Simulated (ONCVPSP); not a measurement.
# Pseudopotential generation for P: ONCV, PBE

Aim: build the potential from the settings below, then test how well it stands in for the atom: other configurations, scattering, ghost states and the plane-wave cutoff that it needs.

The numbers are computed with ONCVPSP 4.0.1 (PBE, scalar-relativistic, spin-unpolarised reference atom).

## Step 1: Starting point

The settings as typed:

- element: phosphorus (P, Z = 15)
- type: optimised norm-conserving Vanderbilt (ONCV)
- frozen core: [Ne]
- valence charge: 5
- reference configuration: 3s2 3p3
- partial waves: 3s: rc 1.25 bohr, ncon 4, nbas 8, qcut 5.8 1/bohr, 3 projectors, debl 2.6 Ha; 3p: rc 1.60 bohr, ncon 4, nbas 7, qcut 5.3 1/bohr, 1 projector; d scattering state at 0.34 Ha: rc 1.45 bohr, ncon 3, nbas 6, qcut 6 1/bohr, 3 projectors, debl 1 Ha
- local potential: polynomial inside 1.05 bohr (lpopt 4, dvloc0 4 Ha)
- core correction: not asked for

The nodes and maxima of the atom's own shells, from an earlier all-electron run, set the scale for the radii.

All-electron outer shells of the reference configuration (PBE, scalar-relativistic, ld1.x):

```csv
shell,level (eV),outermost node (bohr),outermost maximum (bohr)
2s,-173.99,0.14,0.42
2p,-124.49,–,0.36
3s,-13.97,0.65,1.58
3p,-5.51,0.64,1.83
```

## Step 2: Generating the potential

The input, P.dat:

```
# ATOM AND REFERENCE CONFIGURATION
# atsym  z   nc   nv     iexc    psfile
  P 15.00    3    2        4      upf
#
#   n    l    f
    1    0    2.00
    2    0    2.00
    2    1    6.00
    3    0    2.00
    3    1    3.00
#
# PSEUDOPOTENTIAL AND OPTIMIZATION
# lmax
    2
#
#   l,   rc,      ep,       ncon, nbas, qcut
    0    1.25    0.00    4    8    5.80
    1    1.60    0.00    4    7    5.30
    2    1.45    0.34    3    6    6.00
#
# LOCAL POTENTIAL
# lloc, lpopt,  rc(5),   dvloc0
    4    4    1.05    4.00
#
# VANDERBILT-KLEINMAN-BYLANDER PROJECTORs
# l, nproj, debl
    0    3    2.60
    1    1    0.70
    2    3    1.00
#
# MODEL CORE CHARGE
# icmod, fcfact, rcfact
    0    0.00    0.00
#
# LOG DERIVATIVE ANALYSIS
# epsh1, epsh2, depsh
   -2.00    5.00    0.02
#
# OUTPUT GRID
# rlmax, drl
    6.00    0.01
#
# TEST CONFIGURATIONS
# ncnf
    4
# nvcnf
#   n    l    f
    2
    3    0    2.00
    3    1    2.00
#
    2
    3    0    2.00
    3    1    1.00
#
    2
    3    0    2.00
    3    1    0.00
#
    2
    3    0    1.00
    3    1    3.00
#
```

Started as:

```
oncvpsp.x < P.dat > P.out
```

The output, P.out (without the consistency checks and plot data):

```text
ONCVPSP  (Optimized Norm-Conservinng Vanderbilt PSeudopotential)
scalar-relativistic version 4.0.1

#   n    l    f        energy (Ha)
    1    0    2.00    -7.6591891E+01
    2    0    2.00    -6.3940627E+00
    2    1    6.00    -4.5750485E+00
    3    0    2.00    -5.1336413E-01
    3    1    3.00    -2.0237180E-01

Reference configufation results
  iterations    26
  all-electron total energy (Ha)   -3.41902143D+02

Begin loop to  construct optimized pseudo wave functions
and semi-local pseudopoentials for all angular momenta

   Wellstate for l =  0  n =  5
     eigenvalue =   2.0866
     asymptotic potential =   2.5866
     half-point radius =  3.6150

   Wellstate for l =  0  n =  5
     eigenvalue =   4.6866
     asymptotic potential =   5.1866
     half-point radius =  2.4739

Calculating optimized projector #   1

 for l=   0

    Fraction of norm inside rc  0.173812
    Optimizing pswf for qcut=   5.78 a_B^-1,  ecut=  16.73 Ha
    Residual kinetic energy error=  1.10D-03 Ha

    Energy error per electron        Cutoff
         Ha          eV             Ha
         0.01000     0.27211        6.56
         0.00100     0.02721       17.93
         0.00010     0.00272      103.65
         0.00001     0.00027      126.76

Calculating optimized projector #   2

 for l=   0

    Fraction of norm inside rc  0.076596
    Optimizing pswf for qcut=   5.78 a_B^-1,  ecut=  16.73 Ha
    Residual kinetic energy error=  3.44D-03 Ha

    Energy error per electron        Cutoff
         Ha          eV             Ha
         0.01000     0.27211       13.06
         0.00100     0.02721       23.01
         0.00010     0.00272      135.02
         0.00001     0.00027      159.18

Calculating optimized projector #   3

 for l=   0

    Fraction of norm inside rc  0.089185
    Optimizing pswf for qcut=   5.78 a_B^-1,  ecut=  16.73 Ha
    Residual kinetic energy error=  2.17D-02 Ha

    Energy error per electron        Cutoff
         Ha          eV             Ha
         0.01000     0.27211       19.40
         0.00100     0.02721       47.11
         0.00010     0.00272      183.14
         0.00001     0.00027      211.24

Calculating optimized projector #   1

 for l=   1

    Fraction of norm inside rc  0.233419
    Optimizing pswf for qcut=   5.31 a_B^-1,  ecut=  14.10 Ha
    Residual kinetic energy error=  1.55D-05 Ha

    Energy error per electron        Cutoff
         Ha          eV             Ha
         0.01000     0.27211        2.97
         0.00100     0.02721        4.66
         0.00010     0.00272       11.33
         0.00001     0.00027       14.90

   Wellstate for l =  2  n =  3
     eigenvalue =   0.3400
     asymptotic potential =   0.8400
     half-point radius =  3.6863

   Wellstate for l =  2  n =  4
     eigenvalue =   1.3400
     asymptotic potential =   1.8400
     half-point radius =  3.5902

   Wellstate for l =  2  n =  5
     eigenvalue =   2.3400
     asymptotic potential =   2.8400
     half-point radius =  3.9063

Calculating optimized projector #   1

 for l=   2

    Fraction of norm inside rc  0.150604
    Optimizing pswf for qcut=   5.99 a_B^-1,  ecut=  17.93 Ha
    Residual kinetic energy error=  9.65D-04 Ha

    Energy error per electron        Cutoff
         Ha          eV             Ha
         0.01000     0.27211       11.61
         0.00100     0.02721       17.83
         0.00010     0.00272       56.79
         0.00001     0.00027       93.06

Calculating optimized projector #   2

 for l=   2

    Fraction of norm inside rc  0.207237
    Optimizing pswf for qcut=   5.99 a_B^-1,  ecut=  17.93 Ha
    Residual kinetic energy error=  3.74D-03 Ha

    Energy error per electron        Cutoff
         Ha          eV             Ha
         0.01000     0.27211       15.35
         0.00100     0.02721       21.13
         0.00010     0.00272       54.63
         0.00001     0.00027      117.48

Calculating optimized projector #   3

 for l=   2

    Fraction of norm inside rc  0.140081
    Optimizing pswf for qcut=   5.99 a_B^-1,  ecut=  17.93 Ha
    Residual kinetic energy error=  8.06D-03 Ha

    Energy error per electron        Cutoff
         Ha          eV             Ha
         0.01000     0.27211       17.28
         0.00100     0.02721       23.31
         0.00010     0.00272       61.15
         0.00001     0.00027       96.18

Construct Vanderbilt / Kleinmman-Bylander projectors

B matrix Hermiticity error, ll=   0
   1   2   -1.1614E-04
   1   3   -3.0336E-04
   2   3   -1.2347E-04

  Orthonormal projector coefficients -4.6622E+01 -1.1361E+01  3.0579E+00

B matrix Hermiticity error, ll=   2
   1   2    2.8200E-05
   1   3   -5.4356E-05
   2   3    3.9515E-05

  Orthonormal projector coefficients -5.4678E+01 -4.4185E+00 -1.4829E+00

Pseudoatom total energy   -6.401449

Diagnostic tests using Vanderbilt-Kleinman-Bylander pseudopotentials
  1 or more projectors used as specified by nproj input data

   l    rcore       rmatch      e in        delta e   norm test  slope test

   0   1.2529184   1.2909597  -0.5133641   0.0000000   1.0000322   1.0000281
run_diag: lschvkbbe ERROR   2   1   0  60  2.08663586E+00  1.82797227E+00
   0   1.2529184   1.2909597   2.0866359  -0.2586636   0.1308338   0.1617009
run_diag: lschvkbbe ERROR   3   1   0  60  4.68663586E+00  4.16797227E+00
   0   1.2529184   1.2909597   4.6866359  -0.5186636   0.2449199   0.4717878

   1   1.6011794   1.6497947  -0.2023718   0.0000010   1.0000040   0.9999912

   2   1.4550312   1.4992091   0.3400000  -0.0002397   1.0000613   1.0000613
   2   1.4550312   1.4992091   1.3400000  -0.0002250   1.0000990   1.0000990
   2   1.4550312   1.4992091   2.3400000  -0.0000313   1.0002395   1.0002395

 Testing for bound ghosts
   n   l    E NL Schr. Eq   E Basis Diag.   E Cutoff

       0                       -6.475553    220.31  WARNING - GHOST(-)
   1   0       -0.513364       -0.474879    220.31

   2   1       -0.202371       -0.178208     59.47

 Testing for highly-localized positive-energy ghosts
       l    <radius>/rc     E Basis Diag.   E Cutoff

       0        0.644297       98.305091    220.31  WARNING - GHOST(+)

       2        0.363988        2.221643    120.85  WARNING - GHOST(+)

Test configuration 0

   n   l     f        eae           eps        diff
   1   0  2.0000  -76.59189075
   2   0  2.0000   -6.39406272
   2   1  6.0000   -4.57504848
   3   0  2.0000   -0.51336413   -0.51336413    0.00D+00
   3   1  3.0000   -0.20237180   -0.20237080    9.95D-07

    Total energies and differences
      AE_ref= -3.41902143D+02  AE_tst= -3.41902143D+02  dif=  0.00D+00
      PS_ref= -6.40144888D+00  PS_tst= -6.40144888D+00  dif=  2.66D-15
      PSP excitation error= -2.66D-15

Test configuration 1

   n   l     f        eae           eps        diff
   1   0  2.0000  -76.99054902
   2   0  2.0000   -6.78485345
   2   1  6.0000   -4.96658816
   3   0  2.0000   -0.85579034   -0.85558009    2.10D-04
   3   1  2.0000   -0.52239719   -0.52229240    1.05D-04

    Total energies and differences
      AE_ref= -3.41902143D+02  AE_tst= -3.41544589D+02  dif=  3.58D-01
      PS_ref= -6.40144888D+00  PS_tst= -6.04391622D+00  dif=  3.58D-01
      PSP excitation error=  2.10D-05

Test configuration 2

   n   l     f        eae           eps        diff
   1   0  2.0000  -77.48150135
   2   0  2.0000   -7.25895834
   2   1  6.0000   -5.44219278
   3   0  2.0000   -1.24787342   -1.24709904    7.74D-04
   3   1  1.0000   -0.89209700   -0.89169140    4.06D-04

    Total energies and differences
      AE_ref= -3.41902143D+02  AE_tst= -3.40840950D+02  dif=  1.06D+00
      PS_ref= -6.40144888D+00  PS_tst= -5.34047064D+00  dif=  1.06D+00
      PSP excitation error=  2.15D-04

Test configuration 3

   n   l     f        eae           eps        diff
   1   0  2.0000  -78.05541584
   2   0  2.0000   -7.80532563
   2   1  6.0000   -5.99094681
   3   0  2.0000   -1.67625132   -1.67401202    2.24D-03

    Total energies and differences
      AE_ref= -3.41902143D+02  AE_tst= -3.39748055D+02  dif=  2.15D+00
      PS_ref= -6.40144888D+00  PS_tst= -4.24826615D+00  dif=  2.15D+00
      PSP excitation error=  9.05D-04

Test configuration 4

   n   l     f        eae           eps        diff
   1   0  2.0000  -77.04632613
   2   0  2.0000   -6.83943225
   2   1  6.0000   -5.02065518
   3   0  1.0000   -0.88118621   -0.88072436    4.62D-04
   3   1  3.0000   -0.54429044   -0.54398803    3.02D-04

    Total energies and differences
      AE_ref= -3.41902143D+02  AE_tst= -3.41209421D+02  dif=  6.93D-01
      PS_ref= -6.40144888D+00  PS_tst= -5.70887378D+00  dif=  6.93D-01
      PSP excitation error=  1.47D-04
```

It took 3.4 s on 1 thread of Intel Xeon Platinum 8488C, shared host.

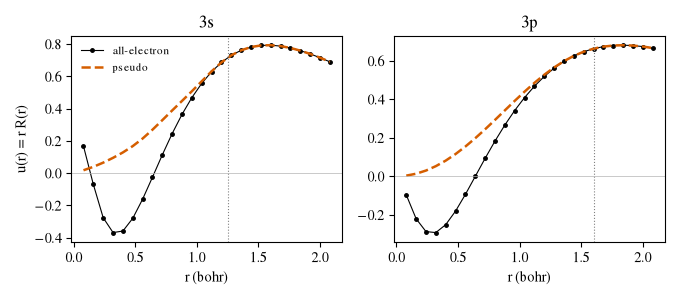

Bound waves of the atom and their pseudo partners (3s, 3p), with the matching radii dotted. The curves join 26 sampled radii.

## Step 3: Transferability, from the output's test configurations

Energies count from the reference configuration 3s2 3p3; the error is all-electron less pseudo.

| valence configuration | charge | ΔE all-electron (eV) | error AE − PS (meV) |
| --- | --- | --- | --- |
| 3s2 3p2 | +1 | 9.730 | +0.6 |
| 3s2 3p1 | +2 | 28.877 | +5.9 |
| 3s2 3p0 | +3 | 58.616 | +25 |
| 3s1 3p3 | +1 | 18.850 | +4.0 |

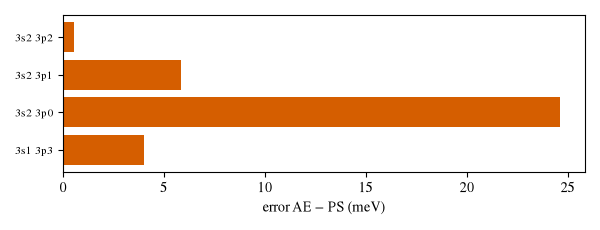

Error of the potential in each test configuration.

## Step 4: Logarithmic derivatives

Taken from the files of the generation run. The phase is arctan(r·R′/R) of the radial function R, unwrapped, with energies in Ha. A pole is an energy at which the radial function vanishes at the test radius. The pseudo phase is shifted by a multiple of π to meet the all-electron one at the reference energy. Levels narrower than the energy grid can be missing from the poles. The last column is the largest difference on the grid between −0.5 and +0.5 Ha.

| channel | radius (bohr) | reference (Ha) | poles AE | poles PS | window around the reference with phases within 0.05 rad (Ha) | largest difference near zero (rad) |
| --- | --- | --- | --- | --- | --- | --- |
| s | 1.27 | -0.51 | none | none | the whole range | 0.000 |
| p | 1.62 | -0.20 | 2.55 | 2.22 | below 2.5 | 0.005 |
| d | 1.47 | 0.34 | 3.27 | 2.02, 3.27 | below 2.0 | 0.000 |

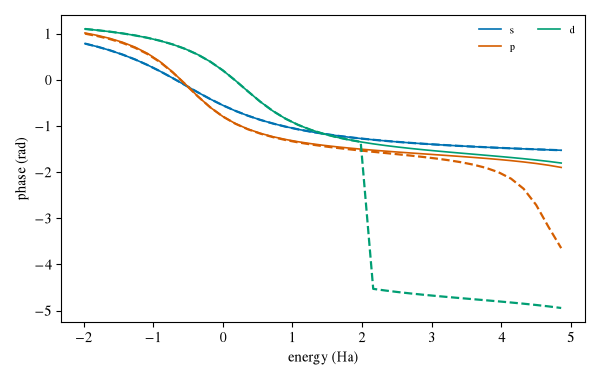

Phases by channel: all-electron solid, pseudo dashed.

## Step 5: Plane-wave cutoff and ghosts

From the same output: the cutoffs (Ha) at which the residual kinetic energy of the hardest occupied pseudo-wave falls to 1 and 0.1 mHa per electron are 18 Ha and 104 Ha.

The program's own ghost test: GHOST(-) flagged for s at -176.2 eV; GHOST(+) flagged for s at 2675.0 eV, d at 60.5 eV.

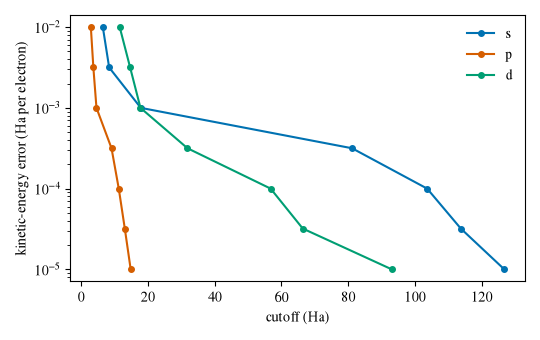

Convergence profile of the first projector's wave in each channel.

## Step 6: Results

| quantity | value |
| --- | --- |
| cutoffs for 1 and 0.1 mHa per electron, occupied waves | 18 Ha and 104 Ha |
| bound ghosts | s at -176.21 eV |
| GHOST(+) flags | s at 2675 eV, d at 60 eV |
| largest test error (AE − PS) | +25 meV, for 3s2 3p0 |
| largest phase difference near zero energy, channels read | 0.005 rad |

A bound ghost (s) makes it unfit for use: electrons can fall into a state that the atom doesn't have. Close by lies the frozen 2s level (-174.0 eV). By total energies transferability is good: the largest error is 25 meV on 58.6 eV, for 3s2 3p0. Atomic tests can pass in spite of a ghost, since they solve only for the levels asked. By its cutoff, 18 Ha for the looser tolerance, it is of middling hardness. The tighter tolerance needs 104 Ha, and converged work needs a cutoff nearer that. At the looser tolerance the 3s wave is the slowest; 3p needs 5 Ha. Near zero energy the phases of the channels with partial waves agree within 0.005 rad. The program also flags highly localised states, GHOST(+) (s, d). These are tests on the free atom; a crystal test is still owed.
